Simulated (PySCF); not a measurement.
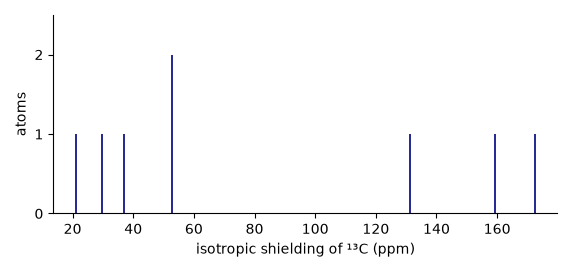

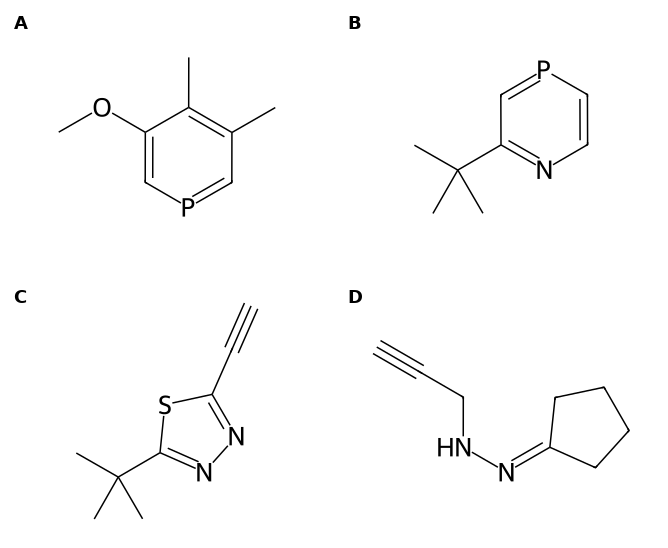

The sticks are computed shieldings of one of the molecules, for one fixed geometry (GFN2-xTB) with near-equal lines merged to their mean. Low shielding means a high chemical shift. Method: GIAO PBE0/pcSseg-1 NMR shielding, non-relativistic, gas phase (PySCF 2.14.0).

Which molecule gives this pattern?

Answer. A, `COc1cpcc(C)c1C`. Its 8 C atoms give lines at 21.2, 29.5, 36.9, 52.7 (2 atoms), 131.3, 159.2, 172.3 ppm.

The geometry is semi-empirical. Around P such bond lengths and angles can be off by a tenth of an ångström or more and by several degrees, and values that hang on the shape move with them.

Time and hardware: 4 timed runs behind this (PBE0/pcSseg-1 NMR shielding; inputs of 21 to 22 atoms) needed 46 to 78 s of wall time each, on one thread of Arm Neoverse V1. The hosts were shared, so the times are rough.
